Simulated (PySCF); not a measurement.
# Excited-state calculation of C6H14Si

C6H14Si (allyltrimethylsilane), SMILES C=CC[Si](C)(C)C, computed with TDDFT PBE0/def2-SVPD, vertical, gas phase, core orbitals frozen in the response (PySCF 2.14.0).

The geometry comes from this level: PBE0-D3(BJ)/ma-def2-SVP.

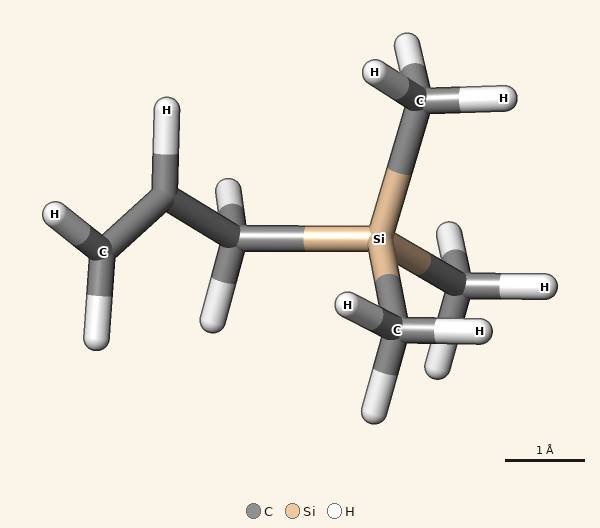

*The input geometry (stick view, seen at a tilt).*

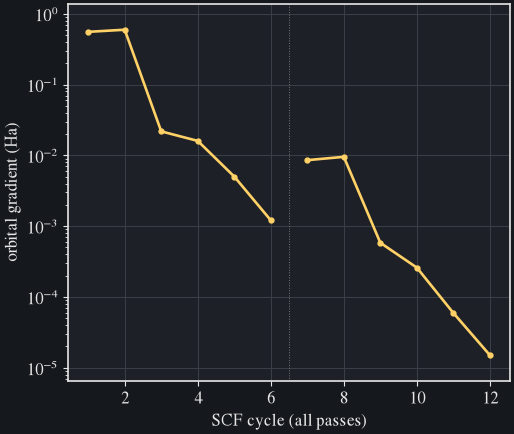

*Convergence of the self-consistent field: orbital gradient against the SCF cycle. The dotted line marks the change from a coarse to the final integration grid.*

The first 6 cycles use a coarse grid, the final grid takes over at cycle 7, and the field converges after 12 cycles in all.

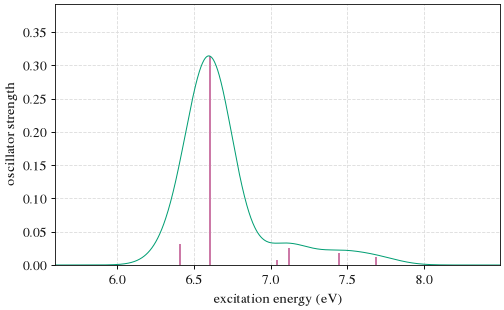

*Computed excitations as sticks (degenerate states added up, dark ones marked on the axis), with a Gaussian envelope of 0.35 eV full width at half maximum, scaled to the tallest.*

Of the 6 states the lowest lies at 6.41 eV (f = 0.031); the strongest line is at 6.61 eV, or 188 nm (f = 0.314).

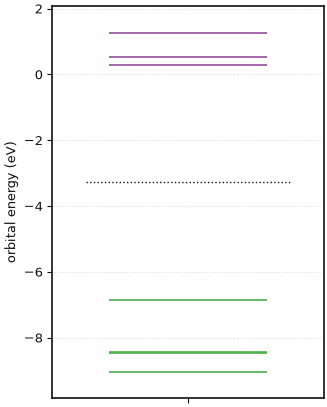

*Orbital energies near the frontier; the dotted line parts filled from empty levels, and levels within 0.02 eV of each other stand side by side.*

Highest filled −6.85 eV, lowest empty 0.30 eV, 7.15 eV apart.

The input and output of the run follow.

Input:
```
{"job": {"kind": "uv", "xc": "PBE0", "basis": "def2-SVPD", "nstates": 6, "ntriplets": 0}, "charge": 0, "multiplicity": 1}
C      2.481470    -0.179929    -1.752444
C      1.987459     0.394452    -0.649607
C      1.274393    -0.300954     0.457902
Si    -0.610140    -0.029460     0.403941
C     -1.374514    -0.857746     1.912160
C     -0.973187     1.817820     0.434355
C     -1.292077    -0.794659    -1.171545
H      2.426908    -1.262522    -1.908034
H      2.960874     0.411481    -2.536379
H      2.076203     1.484814    -0.553862
H      1.458600    -1.388539     0.425451
H      1.629781     0.060325     1.439148
H     -0.967472    -0.441651     2.847323
H     -2.467052    -0.717571     1.929756
H     -1.176252    -1.941407     1.911137
H     -0.543225     2.293533     1.330322
H     -2.058897     2.004146     0.445167
H     -0.556433     2.322900    -0.450928
H     -2.380787    -0.644710    -1.246312
H     -1.097830    -1.878491    -1.204795
H     -0.822931    -0.341997    -2.058922
```

The first line tells a small driver script what to run in PySCF; the rest is the geometry in Å.

Launch command:
```bash
OMP_NUM_THREADS=1 python <driver script> task.json out
```

Log:
```
coarse grid: 16824 points
cycle   1  E = -525.7559703151  dE =  2.250e-01  |g| = 5.563e-01  |ddm| = 6.419e+00
cycle   2  E = -525.7436927986  dE =  1.228e-02  |g| = 5.960e-01  |ddm| = 1.748e+00
cycle   3  E = -525.8404346980  dE = -9.674e-02  |g| = 2.182e-02  |ddm| = 8.938e-01
cycle   4  E = -525.8405069806  dE = -7.228e-05  |g| = 1.601e-02  |ddm| = 8.408e-02
cycle   5  E = -525.8405727103  dE = -6.573e-05  |g| = 5.015e-03  |ddm| = 3.511e-02
cycle   6  E = -525.8405790520  dE = -6.342e-06  |g| = 1.210e-03  |ddm| = 8.752e-03
final grid: 154384 points
cycle   7  E = -525.9115413814  dE = -3.941e-05  |g| = 8.557e-03  |ddm| = 1.402e-01
cycle   8  E = -525.9115371248  dE =  4.257e-06  |g| = 9.535e-03  |ddm| = 2.870e-02
cycle   9  E = -525.9115611220  dE = -2.400e-05  |g| = 5.819e-04  |ddm| = 1.344e-02
cycle  10  E = -525.9115611974  dE = -7.534e-08  |g| = 2.592e-04  |ddm| = 1.197e-03
cycle  11  E = -525.9115612147  dE = -1.729e-08  |g| = 5.933e-05  |ddm| = 5.157e-04
cycle  12  E = -525.9115612156  dE = -9.454e-10  |g| = 1.502e-05  |ddm| = 1.527e-04
converged SCF energy = -525.9115612156

Static polarisability (au): isotropic 101.421, principal 90.120 94.938 119.206

Singlet excitations
state   eV       nm        f      main configurations
  1   6.4098    193.4   0.03100   H->L+1 0.65, H->L 0.27
  2   6.6060    187.7   0.31417   H->L 0.65, H->L+1 0.28
  3   7.0444    176.0   0.00762   H->L+2 0.90
  4   7.1206    174.1   0.02515   H->L+3 0.89
  5   7.4447    166.5   0.01788   H->L+4 0.89
  6   7.6853    161.3   0.01128   H-1->L 0.86, H-2->L 0.12
```

Summary:

- outcome: converged
- total energy: −525.911561 hartree
- HOMO: −6.85 eV
- LUMO: 0.30 eV
- dipole moment: 0.71 D
- mean polarisability: 101.42 a.u.
- lowest excitation: 6.41 eV
- hardware: 1 CPU thread, shared host
- wall time: 36 s
- peak memory: 1.1 GiB

Hardware used: one thread of Arm Neoverse V2. The machine was shared with other jobs.
